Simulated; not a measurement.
Geometry relaxation, with input and output: CmAs (part 1 of 2)

CmAs (P6₃/mmc, 4 atoms in the cell), computed with DFT PBE, scalar-relativistic, plane waves, PAW, spin-polarised.

The structure was built on a prototype by a generator; it need not be a known phase. It belongs to a series of runs on one base structure; here: volume 29.183 Å³/atom. Figures and captions count atoms from 1; the log counts them from 0 in places.

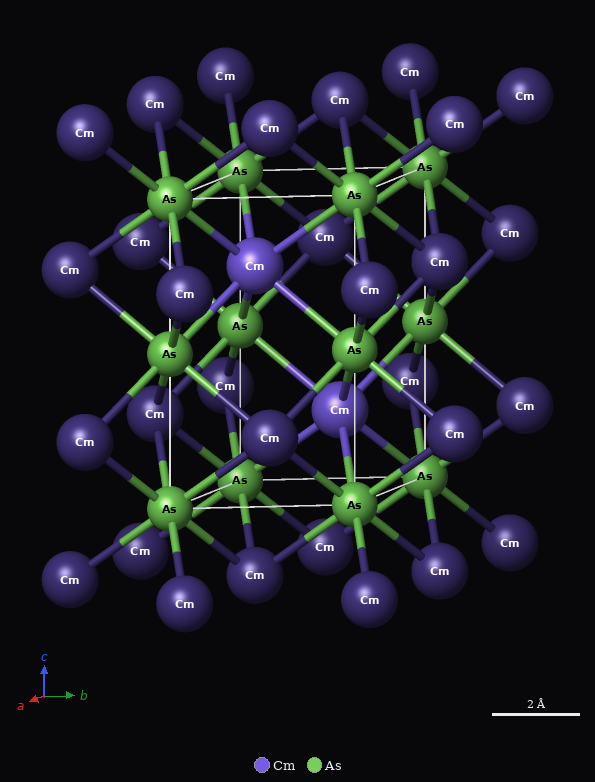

Figure 1. The starting structure (ball-and-stick view of the cell of the calculation, seen slightly off an axis; neighbours outside the cell are drawn fainter).

### Input file
```yaml
crystal:
  lattice:
    - [4.3109315492, 0.0, 0.0]
    - [-2.1554657746, 3.7333762355, 0.0]
    - [0.0, 0.0, 7.2530131271]
  atoms:
    - { symbol: Cm, position: [0.3333333333, 0.6666666667, 0.25], spin: 7.47 }
    - { symbol: Cm, position: [0.6666666667, 0.3333333333, 0.75], spin: 7.47 }
    - { symbol: As, position: [0.0, 0.0, 0.0] }
    - { symbol: As, position: [0.0, 0.0, 0.5] }
basis:
  ecutwfc: 420
  ecutrho_ratio: 4
kpoints:
  mp_grid: { grid: [6, 6, 4] }
hamiltonian:
  xc: pbe
scf:
  occupations: { method: gaussian, width: 0.05 }
output:
  forces: true
  stress: true
  eigenvalues: true
  populations: true
magnetization:
  spin_polarized: true
relax:
  f_tol: 0.04
  max_steps: 40
  cell: { stress_tol: 0.4, fix: [volume] }
```

Command:
```bash
dft run input.yaml --threads 2 --pin off --max-ram 3072MiB --backend cpu --events-out ev --progress --plain --runs-dir out
```

### Log
```
Cm: projections on atomic orbitals take those of the free atom [Xe 4f14 5d10] 5f7 6s2 6p6 6d1 7s2, of charge +0.00 (hamiltonian.pseudopotentials.projection_atoms); the dataset's partial waves leave at most 1.5e-4 of an orbital's norm unspanned inside its sphere
Engine: dft, aarch64-unknown-linux-gnu
Pseudopotentials: kind: paw
Pseudopotential: Cm, paw, valence charge 18, recommended cutoff 420 eV (normal), Cm.paw
Pseudopotential: As, paw, valence charge 15, recommended cutoff 420 eV (normal), As.paw
Functional definition: PBE
  parameter kappa = 0.804
  parameter beta = 0.06672455060314922
  exchange = pbe_x(kappa = kappa, mu = beta*pi^2/3)
  correlation = pbe_c(beta = beta)
Crystal: 4 atoms, lattice volume = 116.732 Å³
Basis set: ecut = 420 eV, 2251 PW (Γ), exchange–correlation on 60×60×100 points (8 copies of the dense FFT grid, shifted against one another)
Bands: 49, of which v1, the nominal top of the filled ones, is band 33 counted from 1 (32 counted from 0)
Symmetry: 24 space group operations
Space group: P63/mmc (ITA 194), of the structure as read, at distance tolerance 4.9e-5 Å
Magnetic group: BNS 194.263 (UNI 1493), of the structure as read, at distance tolerance 4.9e-5 Å
k-points: 21 of 144
Non-local potential: Cm, projectors of the file, l = 0: 3, l = 1: 2, l = 2: 2, l = 3: 3
Non-local potential: As, projectors of the file, l = 0: 2, l = 1: 2, l = 2: 3, l = 3: 1
PAW form: soft (Blöchl's): semilocal exchange-correlation on the pseudo side does not see the compensation charge
PAW one-centre angular grid: Cm, 590 points (default); XC on 64 Gauss nodes
PAW one-centre angular grid: As, 590 points (default); XC on 64 Gauss nodes
Initial density: superposition of atomic densities (chi_scale 0.1, normalization cell, long waves kept (reshape's long-wave potential 0.00 eV rms))
Starting moments: Σ|m| = 14.94 μB on 2 of 4 sites
Initial wavefunctions: pseudopotential atomic-orbital guess
Functional: x = pbe(κ = 0.804, μ = 0.2195149727645171), c = pbe(β = 0.06672455060314922)
SCF iter   1: F=—  HF=-42106.284938 eV  |F-HF|=—  |Δ(HF+E_count)|=         —  Δρ=2.70e-2 (↑2.70e-2 ↓2.17e-2)  dr2=3.67e0  dr2_m=6.44e-2  M=13.957 μB ∫|m|=14.348 μB  β_m=0.30  ethr=3.10e-3  ⟨swp⟩=6.1  Hψ=6684  notcnv=0  defer=3
Mixer restart at iter 1: flushing history
preconditioner: auto → Kerker (q_TF=auto, 2.481 Å⁻¹)  [metal: Δε(μ)=0.023 eV  Ē_g=8.510 eV  σ=0.050 eV  W_gap=0.24  n_scr=34 (ndim 8)  ℏωp=20.6 eV  f_vac=0.000  D(μ)=1.40/eV (n_scr^D=2)]
spin=Collinear: Kerker preconditioning applied to the charge; magnetization (m = ρ↑ − ρ↓) channel mixes plain (no charge-response kernel on spin).
SCF iter   2: F=—  HF=-42105.868923 eV  |F-HF|=—  |Δ(HF+E_count)|=   4.16e-1  Δρ=1.71e-2 (↑1.71e-2 ↓1.61e-2)  dr2=1.66e0  dr2_m=2.36e-2  M=13.941 μB ∫|m|=14.313 μB  β_m=0.53  ethr=3.10e-3  ⟨swp⟩=2.5  Hψ=3294  notcnv=0  defer=186
SCF iter   3: F=—  HF=-42105.524691 eV  |F-HF|=—  |Δ(HF+E_count)|=   3.44e-1  Δρ=5.54e-3 (↑5.04e-3 ↓5.54e-3)  dr2=1.42e-1  dr2_m=1.17e-3  M=13.964 μB ∫|m|=14.308 μB  β_m=0.66  ethr=2.51e-3  ⟨swp⟩=2.3  Hψ=3270  notcnv=0  defer=186
SCF iter   4: F=—  HF=-42105.496407 eV  |F-HF|=—  |Δ(HF+E_count)|=         —  Δρ=2.18e-3 (↑1.60e-3 ↓2.18e-3)  dr2=2.65e-2  dr2_m=2.53e-4  M=13.981 μB ∫|m|=14.352 μB  β_m=0.66  ethr=2.15e-4  ⟨swp⟩=2.5  Hψ=3735  notcnv=0  defer=196
Mixer restart at iter 4: flushing history
SCF iter   5: F=—  HF=-42105.505367 eV  |F-HF|=—  |Δ(HF+E_count)|=   8.96e-3  Δρ=1.78e-3 (↑1.04e-3 ↓1.78e-3)  dr2=1.41e-2  dr2_m=3.40e-4  M=13.989 μB ∫|m|=14.381 μB  β_m=0.83  ethr=4.02e-5  ⟨swp⟩=2.6  Hψ=3635  notcnv=0  defer=196
SCF iter   6: F=—  HF=-42105.513061 eV  |F-HF|=—  |Δ(HF+E_count)|=   7.69e-3  Δρ=7.52e-4 (↑5.07e-4 ↓7.52e-4)  dr2=2.91e-3  dr2_m=1.64e-4  M=13.997 μB ∫|m|=14.424 μB  β_m=0.74  ethr=2.14e-5  ⟨swp⟩=2.0  Hψ=3714  notcnv=0  defer=196
SCF iter   7: F=—  HF=-42105.511195 eV  |F-HF|=—  |Δ(HF+E_count)|=   1.87e-3  Δρ=3.72e-4 (↑3.72e-4 ↓2.50e-4)  dr2=2.55e-4  dr2_m=1.14e-5  M=13.998 μB ∫|m|=14.443 μB  β_m=0.87  ethr=4.41e-6  ⟨swp⟩=2.0  Hψ=3361  notcnv=0  defer=196
SCF iter   8: F=—  HF=-42105.512124 eV  |F-HF|=—  |Δ(HF+E_count)|=   9.29e-4  Δρ=1.60e-4 (↑9.21e-5 ↓1.60e-4)  dr2=8.48e-5  dr2_m=6.84e-6  M=13.996 μB ∫|m|=14.434 μB  β_m=0.94  ethr=3.87e-7  ⟨swp⟩=2.1  Hψ=3255  notcnv=0  defer=196
SCF iter   9: F=—  HF=-42105.512195 eV  |F-HF|=—  |Δ(HF+E_count)|=   7.08e-5  Δρ=9.62e-5 (↑9.40e-5 ↓9.62e-5)  dr2=5.31e-5  dr2_m=1.68e-7  M=13.996 μB ∫|m|=14.434 μB  β_m=0.83  ethr=1.28e-7  ⟨swp⟩=2.0  Hψ=2665  notcnv=0  defer=196
SCF iter  10: F=—  HF=-42105.512205 eV  |F-HF|=—  |Δ(HF+E_count)|=   1.00e-5  Δρ=2.71e-5 (↑1.59e-5 ↓2.71e-5)  dr2=2.74e-6  dr2_m=1.55e-7  M=13.995 μB ∫|m|=14.434 μB  β_m=0.91  ethr=8.05e-8  ⟨swp⟩=2.0  Hψ=3082  notcnv=0  defer=196
SCF iter  11: F=—  HF=-42105.512207 eV  |F-HF|=—  |Δ(HF+E_count)|=   1.89e-6  Δρ=6.07e-6 (↑6.07e-6 ↓5.66e-6)  dr2=1.54e-7  dr2_m=1.07e-8  M=13.995 μB ∫|m|=14.433 μB  β_m=0.96  ethr=4.16e-9  ⟨swp⟩=2.0  Hψ=2936  notcnv=0  defer=196
SCF iter  12: F=-42105.512207 eV  HF=-42105.512207 eV  |F-HF|=6.18e-9  |Δ(HF+E_count)|=   7.58e-8  Δρ=2.75e-6 (↑1.60e-6 ↓2.75e-6)  dr2=2.24e-8  dr2_m=1.88e-9  M=13.995 μB ∫|m|=14.433 μB  ethr=1.52e-10  ⟨swp⟩=8.0  Hψ=8151  notcnv=0
SCF 1 converged in 12 iterations: F = -42105.512207 eV  dr2 = 2.24e-8
  greatest PAW one-centre occupation: 0.999 electrons in one spin orbital (limit 2), on the As atom at site 3 (counted from 0), in its partial waves of l = 2
relax step   1: F+E_penalty+E_count = -42105.51220712 eV  Δ(F+E_penalty+E_count) = +0.000e0 eV  max|allowed force component| = 5.551e-17 eV/Å  Δτ_max = 0.0000 Å  P = -6.075 GPa  Ω = 116.732 Å³  fix = [volume]  reactions: volume -6.075 GPa  (12 SCF iters, dr2 threshold 1.00e-7 eV, accepted)
Basis set: ecut = 420 eV, 2287 PW (Γ), exchange–correlation on 60×60×100 points (8 copies of the dense FFT grid, shifted against one another)
Initial density: handed on by an earlier stage of this run
Starting moments: Σ|m| = 14.94 μB on 2 of 4 sites; this step starts from the density that it was given
Initial wavefunctions: those handed on with the density
iter 1 solved again at ethr=6.09e-7 eV; its pass at ethr=3.10e-3 eV (dr2=4.02e-4 eV) is discarded
SCF iter   1: F=—  HF=-42105.512479 eV  |F-HF|=—  |Δ(HF+E_count)|=         —  Δρ=9.48e-4 (↑9.48e-4 ↓9.15e-4)  dr2=3.44e-4  dr2_m=8.23e-4  M=14.000 μB ∫|m|=14.430 μB  β_m=0.65  ethr=6.09e-7  ⟨swp⟩=2.8  Hψ=10159  notcnv=0
preconditioner: auto → Resta (q_TF=auto, 2.481 Å⁻¹)  ε∞=5.2  [insulator: Δε(μ)=0.125 eV  Ē_g=10.819 eV  σ=0.050 eV  W_gap=0.65  n_scr=34 (ndim 8)  ℏωp=22.3 eV  f_vac=0.001  D(μ)=1.18/eV (n_scr^D=2)  ε∞_Penn≈5.2]
spin=Collinear: Resta preconditioning applied to the charge; magnetization (m = ρ↑ − ρ↓) channel mixes plain (no charge-response kernel on spin).
SCF iter   2: F=—  HF=-42105.513158 eV  |F-HF|=—  |Δ(HF+E_count)|=   6.79e-4  Δρ=3.92e-4 (↑3.92e-4 ↓3.86e-4)  dr2=7.65e-5  dr2_m=1.40e-4  M=14.000 μB ∫|m|=14.429 μB  β_m=0.65  ethr=5.21e-7  ⟨swp⟩=2.0  Hψ=3215  notcnv=0
SCF iter   3: F=—  HF=-42105.513306 eV  |F-HF|=—  |Δ(HF+E_count)|=   1.47e-4  Δρ=3.80e-5 (↑3.80e-5 ↓3.50e-5)  dr2=7.21e-6  dr2_m=3.56e-7  M=14.000 μB ∫|m|=14.428 μB  β_m=0.76  ethr=1.16e-7  ⟨swp⟩=2.0  Hψ=3443  notcnv=0
SCF iter   4: F=—  HF=-42105.513309 eV  |F-HF|=—  |Δ(HF+E_count)|=   3.59e-6  Δρ=2.24e-5 (↑2.24e-5 ↓1.31e-5)  dr2=1.62e-6  dr2_m=1.12e-7  M=14.000 μB ∫|m|=14.428 μB  β_m=0.78  ethr=1.09e-8  ⟨swp⟩=2.2  Hψ=2969  notcnv=0
SCF iter   5: F=—  HF=-42105.513310 eV  |F-HF|=—  |Δ(HF+E_count)|=   6.29e-7  Δρ=5.29e-6 (↑3.78e-6 ↓5.29e-6)  dr2=1.53e-7  dr2_m=2.19e-9  M=14.000 μB ∫|m|=14.428 μB  β_m=0.89  ethr=2.45e-9  ⟨swp⟩=2.0  Hψ=3358  notcnv=0
SCF iter   6: F=-42105.513310 eV  HF=-42105.513310 eV  |F-HF|=2.81e-8  |Δ(HF+E_count)|=   9.32e-8  Δρ=2.78e-6 (↑2.78e-6 ↓1.51e-6)  dr2=1.46e-8  dr2_m=1.95e-9  M=14.000 μB ∫|m|=14.428 μB  ethr=2.32e-10  ⟨swp⟩=2.0  Hψ=5779  notcnv=0
SCF 2 converged in 6 iterations: F = -42105.513310 eV  dr2 = 1.46e-8
relax step   2: F+E_penalty+E_count = -42105.51330985 eV  Δ(F+E_penalty+E_count) = -1.103e-3 eV  max|allowed force component| = 3.701e-17 eV/Å  Δτ_max = 0.0000 Å  P = -6.096 GPa  Ω = 116.732 Å³  energy of the carried Pulay correction = -2.404e-6 eV  fix = [volume]  reactions: volume -6.096 GPa  (6 SCF iters, dr2 threshold 4.00e-7 eV, accepted)
Initial wavefunctions: pseudopotential atomic-orbital guess (no wavefunctions were taken with the density)
iter 1 solved again at ethr=2.04e-8 eV; its pass at ethr=3.10e-3 eV (dr2=1.34e-5 eV) is discarded
SCF iter   1: F=—  HF=-42105.513283 eV  |F-HF|=—  |Δ(HF+E_count)|=         —  Δρ=1.29e-5 (↑1.29e-5 ↓9.20e-6)  dr2=3.69e-8  dr2_m=8.91e-8  M=14.000 μB ∫|m|=14.428 μB  β_m=0.65  ethr=2.04e-8  ⟨swp⟩=3.8  Hψ=13168  notcnv=0
preconditioner: auto → Resta (q_TF=auto, 2.481 Å⁻¹)  ε∞=5.2  [insulator: Δε(μ)=0.130 eV  Ē_g=10.820 eV  σ=0.050 eV  W_gap=0.66  n_scr=34 (ndim 8)  ℏωp=22.3 eV  f_vac=0.002  D(μ)=1.22/eV (n_scr^D=2)  ε∞_Penn≈5.2]
spin=Collinear: Resta preconditioning applied to the charge; magnetization (m = ρ↑ − ρ↓) channel mixes plain (no charge-response kernel on spin).
SCF iter   2: F=—  HF=-42105.513283 eV  |F-HF|=—  |Δ(HF+E_count)|=   3.01e-8  Δρ=5.05e-6 (↑5.05e-6 ↓3.96e-6)  dr2=7.86e-9  dr2_m=1.55e-8  M=14.000 μB ∫|m|=14.428 μB  β_m=0.61  ethr=5.58e-11  ⟨swp⟩=2.1  Hψ=3446  notcnv=0
SCF iter   3: F=—  HF=-42105.513283 eV  |F-HF|=—  |Δ(HF+E_count)|=   7.10e-8  Δρ=1.20e-6 (↑1.20e-6 ↓1.16e-6)  dr2=1.13e-9  dr2_m=1.08e-9  M=14.000 μB ∫|m|=14.428 μB  β_m=0.60  ethr=1.19e-11  ⟨swp⟩=2.0  Hψ=3443  notcnv=0
SCF iter   4: F=-42105.513283 eV  HF=-42105.513283 eV  |F-HF|=9.46e-11  |Δ(HF+E_count)|=   3.29e-9  Δρ=5.42e-7 (↑2.23e-7 ↓5.42e-7)  dr2=7.28e-10  dr2_m=6.94e-11  M=14.000 μB ∫|m|=14.428 μB  ethr=1.72e-12  ⟨swp⟩=2.0  Hψ=6175  notcnv=0
SCF 3 converged in 4 iterations: F = -42105.513283 eV  dr2 = 7.28e-10
  greatest PAW one-centre occupation: 0.999 electrons in one spin orbital (limit 2), on the As atom at site 2 (counted from 0), in its partial waves of l = 2
relax step   3: F+E_penalty+E_count = -42105.51328299 eV  Δ(F+E_penalty+E_count) = +2.686e-5 eV  max|allowed force component| = 2.776e-17 eV/Å  Δτ_max = 0.0000 Å  P = -6.095 GPa  Ω = 116.732 Å³  fix = [volume]  reactions: volume -6.095 GPa  stress off target by 1.87e-1 GPa on what of the cell is left free  SCF on the basis re-selected at this cell (its energy is not comparable with the rows above)  (4 SCF iters)
```

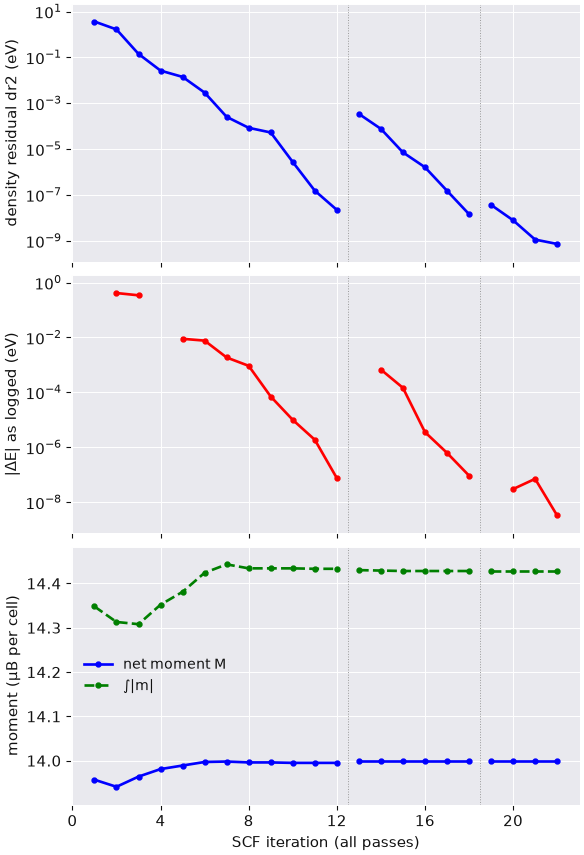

Figure 2. Convergence of the self-consistent field: density residual dr2, size of the energy change and magnetic moment against the SCF iteration. The dotted lines part the SCF passes of the relaxation: geometry steps, rejected trials and re-solves on a re-selected basis. The passes take 12, 6 and 4 iterations. The net moment stays at 14.0 μB per cell.

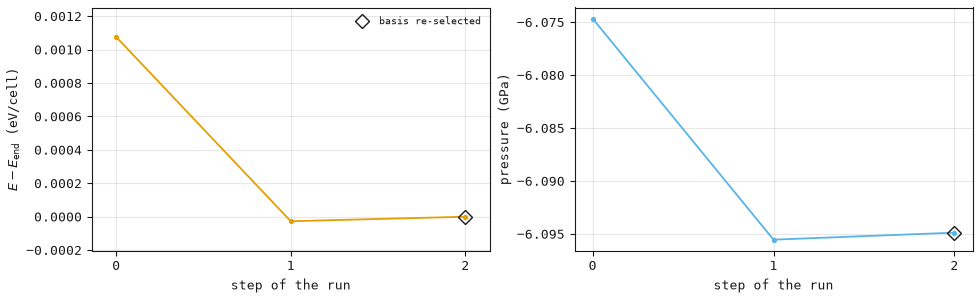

Figure 3. Progress of the relaxation, step by step (the first geometry is step 0 here and step 1 in the log).

Timing: the PBE fixed-volume relaxation behind this (4 atoms in its input) took 21 s of wall time on 2 threads of Arm Neoverse V2, with a peak memory of 0.53 GiB. The host was shared, so the time is rough. The program was a development build.
